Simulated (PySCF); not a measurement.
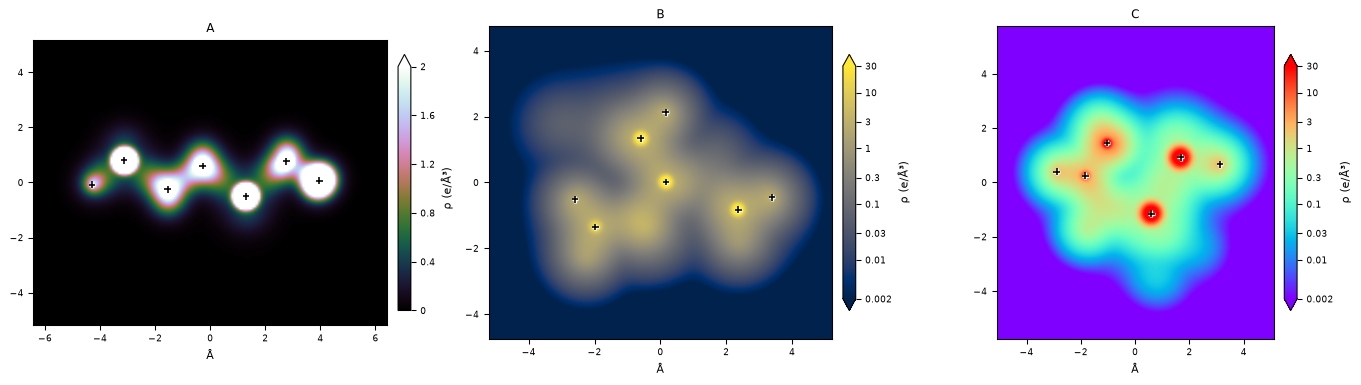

The electron density of 3 systems, each on a plane through atoms (crosses mark nuclei in the plane).

Theory: PBE0/pcSseg-1, SCF density, gas phase, non-relativistic in PySCF.

System 1: C3H14FNSi3, the plane of atoms Si4, Si6 and H19. Geometry: GFN2-xTB.

```xyz
22

N     2.2231   -0.3379    0.7551
C     1.9651    0.8233   -0.0858
C     0.8857    0.4654   -1.0964
Si   -0.6947   -0.0948   -0.1512
Si   -1.8884    1.8238    0.4514
Si   -0.0949   -1.6552    1.4710
C    -1.7434   -1.0067   -1.5061
F    -2.1496   -0.1127   -2.4826
H     2.6773   -1.0639    0.2114
H     2.8307   -0.1057    1.5324
H     1.6075    1.6296    0.5615
H     2.8742    1.1828   -0.5965
H     0.6907    1.3265   -1.7361
H     1.2599   -0.3296   -1.7452
H    -2.1719    1.8063    1.8929
H    -3.1782    1.9884   -0.2213
H    -1.1325    3.0606    0.2072
H     0.3610   -1.0332    2.7123
H    -1.3181   -2.3940    1.8562
H     0.8398   -2.7170    1.0892
H    -1.1963   -1.7965   -2.0274
H    -2.6572   -1.4401   -1.0929
```

System 2: C3H15FSi4, the plane of atoms C2, Si3 and C6. Geometry: GFN2-xTB.

```csv
atom,x (Å),y (Å),z (Å)
F,-3.0149,-1.7983,-1.2366
C,-1.6546,-1.6283,-1.4325
Si,-0.9962,-0.3496,-0.1300
Si,-1.9359,1.7237,-0.6689
Si,-1.3981,-1.2728,1.9809
C,0.8971,-0.2782,-0.4630
C,1.5723,0.7729,0.4155
Si,3.4525,0.8675,0.1379
H,-1.5366,-1.2991,-2.4679
H,-1.2084,-2.6216,-1.3367
H,-1.7267,2.6820,0.4234
H,-1.3422,2.3350,-1.8663
H,-3.3786,1.6548,-0.9022
H,-2.5457,-0.6327,2.6295
H,-1.6575,-2.7151,1.9656
H,-0.2529,-1.0752,2.8798
H,1.3575,-1.2511,-0.2754
H,1.0950,-0.0450,-1.5118
H,1.1191,1.7470,0.2176
H,1.3641,0.5504,1.4643
H,4.0428,-0.4466,0.4032
H,3.7095,1.2431,-1.2543
H,4.0336,1.8642,1.0379
```

System 3: C6H15NSi2, the plane of atoms C3, C2 and H13. Geometry: GFN2-xTB.

```xyz
24

Si    2.1724   -1.5464    0.5262
C     0.6168   -0.6559    1.1704
C    -0.0680    0.3166    0.2068
N    -0.8476   -0.2476   -0.8745
C    -1.8745   -1.2360   -0.6729
C    -0.6459   -1.5440   -1.4406
C    -0.9959    1.3468    0.8976
C    -0.7002    2.5816    0.0293
Si    0.8691    1.7528   -0.6705
H     2.5049   -1.0841   -0.8235
H     3.3001   -1.2663    1.4187
H     1.9526   -2.9993    0.5079
H     0.9123   -0.0689    2.0428
H    -0.1145   -1.3833    1.5381
H    -2.8048   -1.0534   -1.1959
H    -1.9966   -1.6924    0.3043
H     0.0723   -2.2250   -0.9974
H    -0.6871   -1.5866   -2.5220
H    -0.6865    1.5145    1.9289
H    -2.0438    1.0431    0.8986
H    -1.4751    2.7392   -0.7166
H    -0.5960    3.5024    0.5982
H     1.0103    1.6201   -2.1144
H     2.1139    2.1917   -0.0321
```

Q: Which map belongs to which system?

A: Panel A is system 2, C3H15FSi4: the plane holds F, C, Si and H. C–F (1.38 Å): ρ is about 2 e/Å³ halfway, with its minimum of 1.6 e/Å³ about 0.5 Å from C. Panel B is system 3, C6H15NSi2: the plane holds C and H. Panel C is system 1, C3H14FNSi3: the plane holds N, C, Si and H. C–N (1.46 Å): ρ at the midpoint is about 1.9 e/Å³.

Time and hardware: 3 timed runs behind this (PBE0/pcSseg-1 NMR shielding; inputs of 22 to 24 atoms) took 98 s to 2 min of wall time each, on one thread of Arm Neoverse N1. The hosts were shared, so the times are rough.
